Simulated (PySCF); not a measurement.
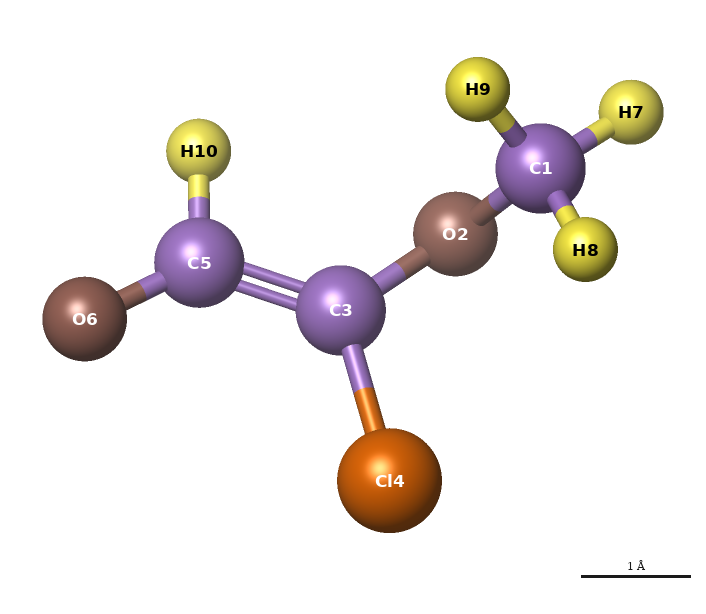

Orthographic view with a scale bar. The species has charge −1 and is a spin singlet. The geometry was computed by an optimisation with PBE0-D3(BJ)/def2-SVP. No frequency run is at hand to confirm it as a minimum.

Write Cartesian coordinates in Å in the frame of the picture: x to the right, y up, z towards the viewer, origin at the mean of the atomic positions.

```xyz
10
C3H4ClO2
C    1.39   0.64   0.19
O    0.60   0.03  -0.79
C   -0.46  -0.67  -0.28
Cl  -0.01  -2.25   0.43
C   -1.77  -0.23  -0.28
O   -2.83  -0.75   0.11
H    2.23   1.16  -0.30
H    1.81  -0.11   0.89
H    0.81   1.37   0.79
H   -1.77   0.80  -0.77
```

Run time: the PBE0-D3(BJ)/def2-SVP geometry optimisation behind this (10 atoms in its input) took 35 s of wall time on one thread of Arm Neoverse V2, with a peak memory of 0.45 GiB. The host was shared with other jobs, which can slow a run.
